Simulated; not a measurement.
# Molecular dynamics, with input and output: C$_{4}$H$_{10}$SSi (part 1 of 3)

System: C$_{4}$H$_{10}$SSi.
Method: RKS B3LYP/STO-3G.

It belongs to a series of runs on one base structure; here: dynamics from the start. Figures and captions count atoms from 1; the log counts them from 0 in places.

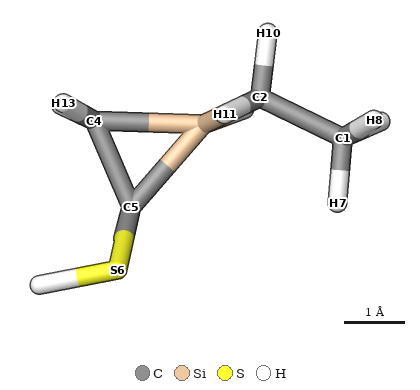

The structure as given in the input (stick view, seen at a tilt; atoms are numbered from 1 in the order of the input).

The input:
```yaml
crystal:
  periodic: [false, false, false]
  atoms:
    - { symbol: C, position_ang: [-0.486691, -2.075105, -1.304043] }
    - { symbol: C, position_ang: [-0.245185, -1.469167, 0.112012] }
    - { symbol: Si, position_ang: [0.898329, 0.025633, 0.104475] }
    - { symbol: C, position_ang: [0.763339, 1.292362, 1.43055] }
    - { symbol: C, position_ang: [0.202063, 1.736424, 0.017758] }
    - { symbol: S, position_ang: [-1.573199, 2.049564, -0.185447] }
    - { symbol: H, position_ang: [-0.958554, -1.340486, -1.975353] }
    - { symbol: H, position_ang: [-1.150682, -2.951936, -1.242606] }
    - { symbol: H, position_ang: [0.459468, -2.400182, -1.765079] }
    - { symbol: H, position_ang: [0.172228, -2.250731, 0.767376] }
    - { symbol: H, position_ang: [-1.212914, -1.173867, 0.547228] }
    - { symbol: H, position_ang: [2.190278, -0.19144, -0.503745] }
    - { symbol: H, position_ang: [0.010024, 1.165749, 2.215485] }
    - { symbol: H, position_ang: [1.640694, 1.840887, 1.789208] }
    - { symbol: H, position_ang: [0.836549, 2.492714, -0.467465] }
    - { symbol: H, position_ang: [-1.568548, 3.22698, 0.504046] }
basis:
  gaussian: { orbitals: STO-3G }
hamiltonian:
  xc: b3lyp
md:
  timestep: 0.5
  n_steps: 225
  ensemble: nvt_nose_hoover
  temperature: 300.0
  initial_velocities: maxwell_boltzmann
  seed: 786637
  nose_hoover: { tau: 300.0, chain_length: 1 }
scf:
  lower_state_search: "off"
```

Run on 1 thread of Arm Neoverse V1, 24 GiB of memory available, shared host.

Launch command:
```bash
dft run input.yaml --threads 1 --pin off --max-ram 2048MiB --backend cpu --events-out ev --progress --plain --runs-dir out
```

What the program printed:
```
Engine: dft, aarch64-unknown-linux-gnu
Functional definition: B3LYP
  parameter a0 = 0.2
  parameter ax = 0.72
  parameter ac = 0.81
  exchange = (1 - a0 - ax)*slater_x + ax*b88_x + a0*exact_x
  correlation = (1 - ac)*vwn_rpa_c + ac*lyp_c
these checks for a lower state are left out or cut short: stability, starts, cluster_reference, orbital_swaps, neighbouring_geometries, increment
683 factors; integrals over basis functions are off by at most 1.3e-5 eV
mean field evaluation 1: about -22760.4565 eV, gradient 1.6e1 eV
mean field evaluation 2: about -22760.5726 eV, gradient 1.5e1 eV
mean field evaluation 4: about -22761.3063 eV, gradient 5.7e-1 eV
mean field evaluation 8: about -22761.2158 eV, gradient 1.2e-2 eV
mean field -22761.21582940 eV, -836.4592536242 hartree, gradient 3.8e-6 eV, S^2 0.000000; 0 other end points of the search recorded, 0 dependent functions left out
the calculation of the forces begins
reference -22761.21606470 eV, -836.4592622713 hartree; 32, 32 occupied and 16, 16 virtual orbitals, 683 factors
md step     0: t =     0.00 fs  T =   300.0 K  F+E_penalty+E_count = -22761.21582940 eV  E_kin = 0.542892 eV  conserved = -22760.67293740 eV  (13 SCF iters)
these checks for a lower state are left out or cut short: stability, starts, cluster_reference, orbital_swaps, neighbouring_geometries, increment
683 factors; integrals over basis functions are off by at most 1.3e-5 eV
mean field evaluation 16: about -22761.2901 eV, gradient 6.1e-1 eV
mean field -22761.20124715 eV, -836.4587177363 hartree, gradient 9.4e-7 eV, S^2 0.000000; 0 other end points of the search recorded, 0 dependent functions left out
the calculation of the forces begins
reference -22761.20148250 eV, -836.4587263852 hartree; 32, 32 occupied and 16, 16 virtual orbitals, 683 factors
md step     1: t =     0.50 fs  T =   292.1 K  F+E_penalty+E_count = -22761.20124715 eV  E_kin = 0.528518 eV  conserved = -22760.67272903 eV  (18 SCF iters)
[... from here on the SCF iterations and repeated set-up lines of each step are left out, up to the last step ...]
md step     2: t =     1.00 fs  T =   270.2 K  F+E_penalty+E_count = -22761.16104813 eV  E_kin = 0.489030 eV  conserved = -22760.67201856 eV  (19 SCF iters)
md step     3: t =     1.50 fs  T =   240.6 K  F+E_penalty+E_count = -22761.10651694 eV  E_kin = 0.435446 eV  conserved = -22760.67107103 eV  (19 SCF iters)
md step     4: t =     2.00 fs  T =   211.2 K  F+E_penalty+E_count = -22761.05247108 eV  E_kin = 0.382178 eV  conserved = -22760.67029422 eV  (19 SCF iters)
md step     5: t =     2.50 fs  T =   188.4 K  F+E_penalty+E_count = -22761.01100324 eV  E_kin = 0.340982 eV  conserved = -22760.67002362 eV  (13 SCF iters)
md step     6: t =     3.00 fs  T =   174.7 K  F+E_penalty+E_count = -22760.98638883 eV  E_kin = 0.316072 eV  conserved = -22760.67032127 eV  (12 SCF iters)
md step     7: t =     3.50 fs  T =   167.5 K  F+E_penalty+E_count = -22760.97412047 eV  E_kin = 0.303176 eV  conserved = -22760.67095091 eV  (19 SCF iters)
md step     8: t =     4.00 fs  T =   161.9 K  F+E_penalty+E_count = -22760.96445142 eV  E_kin = 0.292918 eV  conserved = -22760.67154298 eV  (20 SCF iters)
md step     9: t =     4.50 fs  T =   152.6 K  F+E_penalty+E_count = -22760.94803088 eV  E_kin = 0.276236 eV  conserved = -22760.67180800 eV  (20 SCF iters)
md step    10: t =     5.00 fs  T =   137.5 K  F+E_penalty+E_count = -22760.92045916 eV  E_kin = 0.248830 eV  conserved = -22760.67164706 eV  (20 SCF iters)
md step    11: t =     5.50 fs  T =   117.6 K  F+E_penalty+E_count = -22760.88396844 eV  E_kin = 0.212846 eV  conserved = -22760.67114394 eV  (13 SCF iters)
md step    12: t =     6.00 fs  T =    97.1 K  F+E_penalty+E_count = -22760.84623189 eV  E_kin = 0.175763 eV  conserved = -22760.67049478 eV  (12 SCF iters)
md step    13: t =     6.50 fs  T =    81.5 K  F+E_penalty+E_count = -22760.81732308 eV  E_kin = 0.147423 eV  conserved = -22760.66993067 eV  (12 SCF iters)
md step    14: t =     7.00 fs  T =    75.4 K  F+E_penalty+E_count = -22760.80605014 eV  E_kin = 0.136434 eV  conserved = -22760.66965093 eV  (13 SCF iters)
md step    15: t =     7.50 fs  T =    81.3 K  F+E_penalty+E_count = -22760.81677426 eV  E_kin = 0.147046 eV  conserved = -22760.66976795 eV  (12 SCF iters)
md step    16: t =     8.00 fs  T =    98.0 K  F+E_penalty+E_count = -22760.84762917 eV  E_kin = 0.177405 eV  conserved = -22760.67026944 eV  (12 SCF iters)
md step    17: t =     8.50 fs  T =   121.4 K  F+E_penalty+E_count = -22760.89072230 eV  E_kin = 0.219759 eV  conserved = -22760.67101729 eV  (13 SCF iters)
md step    18: t =     9.00 fs  T =   145.1 K  F+E_penalty+E_count = -22760.93434053 eV  E_kin = 0.262623 eV  conserved = -22760.67178215 eV  (19 SCF iters)
md step    19: t =     9.50 fs  T =   162.7 K  F+E_penalty+E_count = -22760.96659313 eV  E_kin = 0.294364 eV  conserved = -22760.67230729 eV  (19 SCF iters)
md step    20: t =    10.00 fs  T =   169.7 K  F+E_penalty+E_count = -22760.97945727 eV  E_kin = 0.307161 eV  conserved = -22760.67238950 eV  (19 SCF iters)
md step    21: t =    10.50 fs  T =   165.8 K  F+E_penalty+E_count = -22760.97190282 eV  E_kin = 0.300042 eV  conserved = -22760.67196984 eV  (19 SCF iters)
md step    22: t =    11.00 fs  T =   154.5 K  F+E_penalty+E_count = -22760.95068891 eV  E_kin = 0.279614 eV  conserved = -22760.67119990 eV  (19 SCF iters)
md step    23: t =    11.50 fs  T =   142.4 K  F+E_penalty+E_count = -22760.92789276 eV  E_kin = 0.257614 eV  conserved = -22760.67041984 eV  (19 SCF iters)
md step    24: t =    12.00 fs  T =   135.8 K  F+E_penalty+E_count = -22760.91562483 eV  E_kin = 0.245775 eV  conserved = -22760.67000628 eV  (12 SCF iters)
md step    25: t =    12.50 fs  T =   138.3 K  F+E_penalty+E_count = -22760.92029139 eV  E_kin = 0.250309 eV  conserved = -22760.67015431 eV  (12 SCF iters)
md step    26: t =    13.00 fs  T =   148.7 K  F+E_penalty+E_count = -22760.93963812 eV  E_kin = 0.269070 eV  conserved = -22760.67075742 eV  (12 SCF iters)
md step    27: t =    13.50 fs  T =   161.9 K  F+E_penalty+E_count = -22760.96434500 eV  E_kin = 0.293070 eV  conserved = -22760.67148382 eV  (18 SCF iters)
md step    28: t =    14.00 fs  T =   172.0 K  F+E_penalty+E_count = -22760.98304799 eV  E_kin = 0.311295 eV  conserved = -22760.67198367 eV  (18 SCF iters)
md step    29: t =    14.50 fs  T =   174.6 K  F+E_penalty+E_count = -22760.98775060 eV  E_kin = 0.315946 eV  conserved = -22760.67205883 eV  (18 SCF iters)
md step    30: t =    15.00 fs  T =   168.9 K  F+E_penalty+E_count = -22760.97700704 eV  E_kin = 0.305572 eV  conserved = -22760.67171277 eV  (18 SCF iters)
md step    31: t =    15.50 fs  T =   157.6 K  F+E_penalty+E_count = -22760.95599872 eV  E_kin = 0.285196 eV  conserved = -22760.67110452 eV  (18 SCF iters)
md step    32: t =    16.00 fs  T =   145.9 K  F+E_penalty+E_count = -22760.93411806 eV  E_kin = 0.263975 eV  conserved = -22760.67046751 eV  (18 SCF iters)
md step    33: t =    16.50 fs  T =   139.0 K  F+E_penalty+E_count = -22760.92130580 eV  E_kin = 0.251623 eV  conserved = -22760.67002931 eV  (18 SCF iters)
md step    34: t =    17.00 fs  T =   140.8 K  F+E_penalty+E_count = -22760.92443989 eV  E_kin = 0.254864 eV  conserved = -22760.66994388 eV  (12 SCF iters)
md step    35: t =    17.50 fs  T =   152.0 K  F+E_penalty+E_count = -22760.94488075 eV  E_kin = 0.275027 eV  conserved = -22760.67024587 eV  (12 SCF iters)
md step    36: t =    18.00 fs  T =   169.9 K  F+E_penalty+E_count = -22760.97789384 eV  E_kin = 0.307469 eV  conserved = -22760.67084485 eV  (18 SCF iters)
md step    37: t =    18.50 fs  T =   189.5 K  F+E_penalty+E_count = -22761.01407751 eV  E_kin = 0.342976 eV  conserved = -22760.67155270 eV  (18 SCF iters)
md step    38: t =    19.00 fs  T =   204.8 K  F+E_penalty+E_count = -22761.04234860 eV  E_kin = 0.370698 eV  conserved = -22760.67213625 eV  (18 SCF iters)
md step    39: t =    19.50 fs  T =   211.0 K  F+E_penalty+E_count = -22761.05363280 eV  E_kin = 0.381773 eV  conserved = -22760.67238289 eV  (18 SCF iters)
md step    40: t =    20.00 fs  T =   205.9 K  F+E_penalty+E_count = -22761.04418450 eV  E_kin = 0.372569 eV  conserved = -22760.67217717 eV  (18 SCF iters)
md step    41: t =    20.50 fs  T =   191.4 K  F+E_penalty+E_count = -22761.01731774 eV  E_kin = 0.346343 eV  conserved = -22760.67157342 eV  (18 SCF iters)
md step    42: t =    21.00 fs  T =   172.6 K  F+E_penalty+E_count = -22760.98246072 eV  E_kin = 0.312277 eV  conserved = -22760.67081720 eV  (18 SCF iters)
md step    43: t =    21.50 fs  T =   155.7 K  F+E_penalty+E_count = -22760.95131032 eV  E_kin = 0.281719 eV  conserved = -22760.67025642 eV  (18 SCF iters)
md step    44: t =    22.00 fs  T =   145.4 K  F+E_penalty+E_count = -22760.93251979 eV  E_kin = 0.263062 eV  conserved = -22760.67015358 eV  (18 SCF iters)
md step    45: t =    22.50 fs  T =   142.5 K  F+E_penalty+E_count = -22760.92773563 eV  E_kin = 0.257938 eV  conserved = -22760.67052213 eV  (12 SCF iters)
md step    46: t =    23.00 fs  T =   144.2 K  F+E_penalty+E_count = -22760.93137494 eV  E_kin = 0.261007 eV  conserved = -22760.67112305 eV  (18 SCF iters)
md step    47: t =    23.50 fs  T =   145.5 K  F+E_penalty+E_count = -22760.93419730 eV  E_kin = 0.263360 eV  conserved = -22760.67162372 eV  (18 SCF iters)
md step    48: t =    24.00 fs  T =   142.2 K  F+E_penalty+E_count = -22760.92837179 eV  E_kin = 0.257407 eV  conserved = -22760.67178315 eV  (18 SCF iters)
md step    49: t =    24.50 fs  T =   132.9 K  F+E_penalty+E_count = -22760.91125470 eV  E_kin = 0.240558 eV  conserved = -22760.67154583 eV  (18 SCF iters)
md step    50: t =    25.00 fs  T =   119.5 K  F+E_penalty+E_count = -22760.88636178 eV  E_kin = 0.216212 eV  conserved = -22760.67102761 eV  (18 SCF iters)
md step    51: t =    25.50 fs  T =   106.2 K  F+E_penalty+E_count = -22760.86164466 eV  E_kin = 0.192107 eV  conserved = -22760.67044297 eV  (12 SCF iters)
md step    52: t =    26.00 fs  T =    97.9 K  F+E_penalty+E_count = -22760.84616982 eV  E_kin = 0.177084 eV  conserved = -22760.67001596 eV  (12 SCF iters)
md step    53: t =    26.50 fs  T =    98.2 K  F+E_penalty+E_count = -22760.84659636 eV  E_kin = 0.177647 eV  conserved = -22760.66990341 eV  (12 SCF iters)
md step    54: t =    27.00 fs  T =   108.0 K  F+E_penalty+E_count = -22760.86468432 eV  E_kin = 0.195517 eV  conserved = -22760.67014798 eV  (12 SCF iters)
md step    55: t =    27.50 fs  T =   125.4 K  F+E_penalty+E_count = -22760.89659023 eV  E_kin = 0.226928 eV  conserved = -22760.67067364 eV  (12 SCF iters)
md step    56: t =    28.00 fs  T =   145.8 K  F+E_penalty+E_count = -22760.93404598 eV  E_kin = 0.263777 eV  conserved = -22760.67131688 eV  (12 SCF iters)
md step    57: t =    28.50 fs  T =   163.7 K  F+E_penalty+E_count = -22760.96693722 eV  E_kin = 0.296151 eV  conserved = -22760.67187748 eV  (18 SCF iters)
md step    58: t =    29.00 fs  T =   174.3 K  F+E_penalty+E_count = -22760.98648293 eV  E_kin = 0.315450 eV  conserved = -22760.67217092 eV  (18 SCF iters)
md step    59: t =    29.50 fs  T =   175.3 K  F+E_penalty+E_count = -22760.98813635 eV  E_kin = 0.317238 eV  conserved = -22760.67208577 eV  (18 SCF iters)
md step    60: t =    30.00 fs  T =   167.4 K  F+E_penalty+E_count = -22760.97327779 eV  E_kin = 0.302873 eV  conserved = -22760.67164122 eV  (18 SCF iters)
md step    61: t =    30.50 fs  T =   154.2 K  F+E_penalty+E_count = -22760.94883235 eV  E_kin = 0.279103 eV  conserved = -22760.67101320 eV  (18 SCF iters)
md step    62: t =    31.00 fs  T =   141.1 K  F+E_penalty+E_count = -22760.92449044 eV  E_kin = 0.255336 eV  conserved = -22760.67048190 eV  (12 SCF iters)
md step    63: t =    31.50 fs  T =   132.3 K  F+E_penalty+E_count = -22760.90840994 eV  E_kin = 0.239486 eV  conserved = -22760.67029302 eV  (12 SCF iters)
md step    64: t =    32.00 fs  T =   129.5 K  F+E_penalty+E_count = -22760.90350452 eV  E_kin = 0.234402 eV  conserved = -22760.67051155 eV  (12 SCF iters)
md step    65: t =    32.50 fs  T =   130.9 K  F+E_penalty+E_count = -22760.90646001 eV  E_kin = 0.236927 eV  conserved = -22760.67098367 eV  (12 SCF iters)
md step    66: t =    33.00 fs  T =   132.7 K  F+E_penalty+E_count = -22760.91003908 eV  E_kin = 0.240093 eV  conserved = -22760.67143802 eV  (13 SCF iters)
md step    67: t =    33.50 fs  T =   131.0 K  F+E_penalty+E_count = -22760.90720824 eV  E_kin = 0.237104 eV  conserved = -22760.67163951 eV  (18 SCF iters)
md step    68: t =    34.00 fs  T =   124.3 K  F+E_penalty+E_count = -22760.89477773 eV  E_kin = 0.224861 eV  conserved = -22760.67149406 eV  (18 SCF iters)
md step    69: t =    34.50 fs  T =   113.5 K  F+E_penalty+E_count = -22760.87492145 eV  E_kin = 0.205474 eV  conserved = -22760.67106508 eV  (18 SCF iters)
md step    70: t =    35.00 fs  T =   102.4 K  F+E_penalty+E_count = -22760.85425628 eV  E_kin = 0.185385 eV  conserved = -22760.67052533 eV  (13 SCF iters)
md step    71: t =    35.50 fs  T =    95.5 K  F+E_penalty+E_count = -22760.84118145 eV  E_kin = 0.172790 eV  conserved = -22760.67008045 eV  (13 SCF iters)
md step    72: t =    36.00 fs  T =    96.4 K  F+E_penalty+E_count = -22760.84265374 eV  E_kin = 0.174482 eV  conserved = -22760.66989508 eV  (12 SCF iters)
md step    73: t =    36.50 fs  T =   106.8 K  F+E_penalty+E_count = -22760.86158998 eV  E_kin = 0.193312 eV  conserved = -22760.67003832 eV  (12 SCF iters)
md step    74: t =    37.00 fs  T =   125.5 K  F+E_penalty+E_count = -22760.89576179 eV  E_kin = 0.227098 eV  conserved = -22760.67046676 eV  (13 SCF iters)
md step    75: t =    37.50 fs  T =   148.8 K  F+E_penalty+E_count = -22760.93845618 eV  E_kin = 0.269263 eV  conserved = -22760.67104784 eV  (18 SCF iters)
md step    76: t =    38.00 fs  T =   171.8 K  F+E_penalty+E_count = -22760.98056279 eV  E_kin = 0.310874 eV  conserved = -22760.67160407 eV  (18 SCF iters)
md step    77: t =    38.50 fs  T =   189.8 K  F+E_penalty+E_count = -22761.01338780 eV  E_kin = 0.343411 eV  conserved = -22760.67196232 eV  (19 SCF iters)
md step    78: t =    39.00 fs  T =   199.7 K  F+E_penalty+E_count = -22761.03138478 eV  E_kin = 0.361441 eV  conserved = -22760.67200451 eV  (19 SCF iters)
md step    79: t =    39.50 fs  T =   201.4 K  F+E_penalty+E_count = -22761.03396954 eV  E_kin = 0.364389 eV  conserved = -22760.67171950 eV  (19 SCF iters)
md step    80: t =    40.00 fs  T =   197.1 K  F+E_penalty+E_count = -22761.02561701 eV  E_kin = 0.356600 eV  conserved = -22760.67123551 eV  (19 SCF iters)
md step    81: t =    40.50 fs  T =   190.8 K  F+E_penalty+E_count = -22761.01381183 eV  E_kin = 0.345318 eV  conserved = -22760.67078895 eV  (19 SCF iters)
md step    82: t =    41.00 fs  T =   186.3 K  F+E_penalty+E_count = -22761.00540438 eV  E_kin = 0.337164 eV  conserved = -22760.67061201 eV  (19 SCF iters)
md step    83: t =    41.50 fs  T =   185.0 K  F+E_penalty+E_count = -22761.00310218 eV  E_kin = 0.334755 eV  conserved = -22760.67079359 eV  (19 SCF iters)
md step    84: t =    42.00 fs  T =   185.4 K  F+E_penalty+E_count = -22761.00414726 eV  E_kin = 0.335451 eV  conserved = -22760.67121858 eV  (19 SCF iters)
md step    85: t =    42.50 fs  T =   184.0 K  F+E_penalty+E_count = -22761.00204661 eV  E_kin = 0.333004 eV  conserved = -22760.67164149 eV  (19 SCF iters)
md step    86: t =    43.00 fs  T =   177.5 K  F+E_penalty+E_count = -22760.99029810 eV  E_kin = 0.321144 eV  conserved = -22760.67182890 eV  (19 SCF iters)
md step    87: t =    43.50 fs  T =   164.1 K  F+E_penalty+E_count = -22760.96597593 eV  E_kin = 0.297047 eV  conserved = -22760.67167532 eV  (19 SCF iters)
md step    88: t =    44.00 fs  T =   145.3 K  F+E_penalty+E_count = -22760.93141358 eV  E_kin = 0.262995 eV  conserved = -22760.67123135 eV  (19 SCF iters)
md step    89: t =    44.50 fs  T =   124.7 K  F+E_penalty+E_count = -22760.89346941 eV  E_kin = 0.225676 eV  conserved = -22760.67066395 eV  (12 SCF iters)
md step    90: t =    45.00 fs  T =   107.0 K  F+E_penalty+E_count = -22760.86097235 eV  E_kin = 0.193718 eV  conserved = -22760.67017573 eV  (12 SCF iters)
md step    91: t =    45.50 fs  T =    96.5 K  F+E_penalty+E_count = -22760.84155889 eV  E_kin = 0.174598 eV  conserved = -22760.66992737 eV  (12 SCF iters)
md step    92: t =    46.00 fs  T =    95.1 K  F+E_penalty+E_count = -22760.83913840 eV  E_kin = 0.172163 eV  conserved = -22760.66998563 eV  (12 SCF iters)
md step    93: t =    46.50 fs  T =   102.5 K  F+E_penalty+E_count = -22760.85282276 eV  E_kin = 0.185566 eV  conserved = -22760.67031152 eV  (12 SCF iters)
md step    94: t =    47.00 fs  T =   115.9 K  F+E_penalty+E_count = -22760.87750862 eV  E_kin = 0.209826 eV  conserved = -22760.67078858 eV  (12 SCF iters)
md step    95: t =    47.50 fs  T =   131.3 K  F+E_penalty+E_count = -22760.90571139 eV  E_kin = 0.237611 eV  conserved = -22760.67126420 eV  (12 SCF iters)
md step    96: t =    48.00 fs  T =   144.6 K  F+E_penalty+E_count = -22760.92999681 eV  E_kin = 0.261637 eV  conserved = -22760.67158992 eV  (19 SCF iters)
md step    97: t =    48.50 fs  T =   153.1 K  F+E_penalty+E_count = -22760.94534873 eV  E_kin = 0.276993 eV  conserved = -22760.67165659 eV  (19 SCF iters)
md step    98: t =    49.00 fs  T =   156.3 K  F+E_penalty+E_count = -22760.95084637 eV  E_kin = 0.282783 eV  conserved = -22760.67143953 eV  (19 SCF iters)
md step    99: t =    49.50 fs  T =   156.1 K  F+E_penalty+E_count = -22760.94997400 eV  E_kin = 0.282395 eV  conserved = -22760.67103180 eV  (19 SCF iters)
md step   100: t =    50.00 fs  T =   155.8 K  F+E_penalty+E_count = -22760.94909097 eV  E_kin = 0.281988 eV  conserved = -22760.67063288 eV  (18 SCF iters)
md step   101: t =    50.50 fs  T =   158.9 K  F+E_penalty+E_count = -22760.95432769 eV  E_kin = 0.287477 eV  conserved = -22760.67046024 eV  (18 SCF iters)
md step   102: t =    51.00 fs  T =   166.5 K  F+E_penalty+E_count = -22760.96827693 eV  E_kin = 0.301346 eV  conserved = -22760.67062220 eV  (18 SCF iters)
md step   103: t =    51.50 fs  T =   177.4 K  F+E_penalty+E_count = -22760.98837258 eV  E_kin = 0.321106 eV  conserved = -22760.67104519 eV  (18 SCF iters)
md step   104: t =    52.00 fs  T =   188.1 K  F+E_penalty+E_count = -22761.00802221 eV  E_kin = 0.340379 eV  conserved = -22760.67151653 eV  (18 SCF iters)
md step   105: t =    52.50 fs  T =   194.5 K  F+E_penalty+E_count = -22761.01984802 eV  E_kin = 0.352010 eV  conserved = -22760.67180993 eV  (18 SCF iters)
md step   106: t =    53.00 fs  T =   194.2 K  F+E_penalty+E_count = -22761.01917562 eV  E_kin = 0.351450 eV  conserved = -22760.67179929 eV  (18 SCF iters)
md step   107: t =    53.50 fs  T =   187.2 K  F+E_penalty+E_count = -22761.00603864 eV  E_kin = 0.338713 eV  conserved = -22760.67149905 eV  (18 SCF iters)
md step   108: t =    54.00 fs  T =   175.9 K  F+E_penalty+E_count = -22760.98501965 eV  E_kin = 0.318253 eV  conserved = -22760.67103582 eV  (18 SCF iters)
md step   109: t =    54.50 fs  T =   164.2 K  F+E_penalty+E_count = -22760.96331293 eV  E_kin = 0.297087 eV  conserved = -22760.67058546 eV  (18 SCF iters)
md step   110: t =    55.00 fs  T =   155.9 K  F+E_penalty+E_count = -22760.94798323 eV  E_kin = 0.282127 eV  conserved = -22760.67030253 eV  (18 SCF iters)
md step   111: t =    55.50 fs  T =   153.5 K  F+E_penalty+E_count = -22760.94351171 eV  E_kin = 0.277769 eV  conserved = -22760.67027227 eV  (18 SCF iters)
md step   112: t =    56.00 fs  T =   157.2 K  F+E_penalty+E_count = -22760.95043790 eV  E_kin = 0.284565 eV  conserved = -22760.67048724 eV  (19 SCF iters)
```

Time and hardware: the B3LYP/STO-3G dynamics run behind this (16 atoms in its input) needed 12 min of wall time on one thread of Arm Neoverse V1. The machine was shared, so the time is rough. The program was a development build.
